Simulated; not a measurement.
# HfTe2 monolayer (2H): optical mode 2 E'' single part against strain, fitted and tested on a withheld row

System: HfTe2 monolayer (2H), 1 Hf and 2 Te in the cell. From the study “HfTe2 monolayer (2H) under uniaxial strain along the armchair direction, normal to a, with the width clamped”.

Method: DFT LDA, scalar-relativistic, plane waves, PAW; PAW set soft_1. Settings shared by all rows: cutoff 420 eV, 12×12×1 k-mesh, Gaussian occupations, smearing width 0.02 eV. The width is clamped, so the contraction across the strain that a free sheet shows is left out. At strain (%) -3, -2 and -1 the gap on the mesh is under 0.05 eV, where mesh and smearing no longer suit, so these members are left out. These are harmonic frequencies at zero temperature: anharmonic shifts, linewidths and thermal expansion are left out. Spin-orbit coupling is left out, which can matter for the heavy elements here. The starting cell was built on a prototype and not taken from a measurement. The PAW files were made for PBE; the program adapts parts of them to the functional of the run, but their partial waves stay those of PBE, an approximation that was not tested in this session.

Optical modes are counted from below at rest and tracked from member to member by their patterns, and modes that stay within 0.3 cm⁻¹ of each other stand once; members with a gap under 0.05 eV are left out; the cell is clamped and the atoms are relaxed; all runs use 12×12×1 k points and Gaussian smearing of 0.02 eV.

Results; the value marked ? is withheld:

| strain (%) | optical mode 2 E'' single part (cm⁻¹) |
| --- | --- |
| 0 | 59.87 |
| 1 | 59.95 |
| 2 | 59.56 |
| 3 | 58.82 |
| 4 | ? |
| 5 | 56.34 |

Q: Choose a law, fit it, and give the withheld optical mode 2 E'' single part (strain = 4 %).

**Law.** A mode that keeps its pattern shifts smoothly with strain, linearly at first; a parabola holds the slope and its change. In symbols, ω = c0 + c1 x + c2 x², x in %, with optical mode 2 E'' single part in cm⁻¹.

**Fit.** Least squares on 5 rows gives c0 = 59.8923, c1 = 0.19784 and c2 = -0.182.

| strain (%) | computed | fit | computed − fit |
| --- | --- | --- | --- |
| 0 | 59.87 | 59.892 | -0.022 |
| 1 | 59.95 | 59.908 | 0.042 |
| 2 | 59.56 | 59.560 | 0.000 |
| 3 | 58.82 | 58.848 | -0.028 |
| 5 | 56.34 | 56.331 | 0.009 |

At zero strain the mode shifts by 0.198 cm⁻¹, or 0.33 %, for each percent of strain.

**Prediction.** At strain = 4 % the law predicts 57.772 cm⁻¹. The computed value is 57.74 cm⁻¹, 0.032 below the prediction (0.1 % of it). The row lies between fitted rows, so this is an interpolation. The miss is 1.3 times the rms residual of the fit, 0.025.

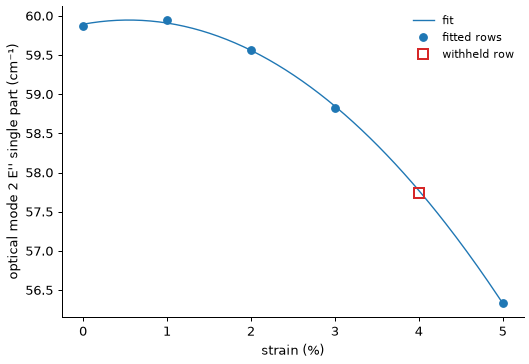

The rows, the fitted law and the withheld row.

Measured cost of this study's runs, whether or not they are used above (LDA, HfTe2, 3 atoms, k-mesh 12×12×1, cutoff 420 eV), all on 4 threads of Arm Neoverse V2, shared host:

| run | runs | wall time |
| --- | --- | --- |
| cell relaxation | 2 | 30 to 38 s each |
| DFPT phonons | 6 | 2 to 3.1 min each |
| relaxation of atoms | 5 | 66 to 69 s each |

[Hosts, paths, dates, database ids (printed as entryN), source tags and the programs' standing remarks are cut or masked in the printed files.]
